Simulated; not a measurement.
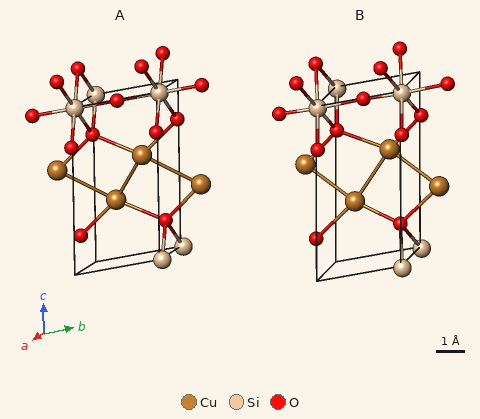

Two geometries of a crystal of Cu$_{2}$SiO$_{3}$ (built on the Li2CeO3-65 type type), drawn at one scale. One is the start of a relaxation, the other its converged end. Style: ball-and-stick. Shown: the cell of the calculation, reduced to other axes, slightly off an axis. Lengths and directions refer to the drawn axes.

All numbers below come from DFT, PBEsol, plane waves, PAW. Set-up: plane-wave cutoff 420 eV; k-point mesh 6 × 6 × 6; occupations fermi dirac; smearing width 0.05 eV; no spin polarisation; cell and atoms relaxed; force threshold 0.01 eV/Å; at most 120 steps.

Which of the two is the end point?

Structure A is the relaxed one. Case: shaken. Over 17 accepted moves (24 points after the start) the energy falls by 297 meV per atom. The largest force component goes from 10 to 0.0012 eV/Å. Pressure: 13.08 GPa at the start and 0.00 GPa at the end. The line search rejected the trial steps at points 9, 17 of the run. The SCF was repeated 5 times at an unchanged geometry on a basis and grid sized afresh for the cell, which shifted the energy by 0.1 meV per atom at most. The largest move relative to the cell is that of a Cu atom, 0.37 Å roughly along [3 −1 0]. Largest moves by element: Cu 0.37 Å, O 0.30 Å, Si 0.19 Å. Cell: a 2.766 → 2.761 Å (−0.2 %), b 3.289 → 3.308 Å (+0.6 %), c 6.643 → 6.521 Å (−1.8 %), α 75.8° → 75.3°, β 89.4° → 79.9°, γ 89.4° → 90.0°. Volume −3.3 %. Among the contacts that change: O–Si 1.580 → 1.856 Å, O–Si 2.078 → 1.855 Å, Cu–Cu 2.259 → 2.471 Å, O–Si 1.463 → 1.654 Å. Among the angles between lasting bonds that change: O–Si–O 165.5° → 180.0°, O–Si–O 96.6° → 83.9°, Cu–Cu–O 169.8° → 157.5°. The space group (tolerance 0.01 Å) goes from P1 (No. 1) to C2/m (No. 12).

Limits of the set-up: the k-point mesh is coarse for a cell with partly filled bands.

Time and hardware: the PBEsol relaxation behind this (6 atoms in its input) took 8.4 min (wall time) on 2 threads of Arm Neoverse N1, with a peak memory of 0.52 GiB. Command: `dft run input.yaml --threads 2 --pin off --max-ram 2211MiB --backend cpu --events-out ev --progress --plain --runs-dir out`. The host was shared with other jobs. The program was a development build.
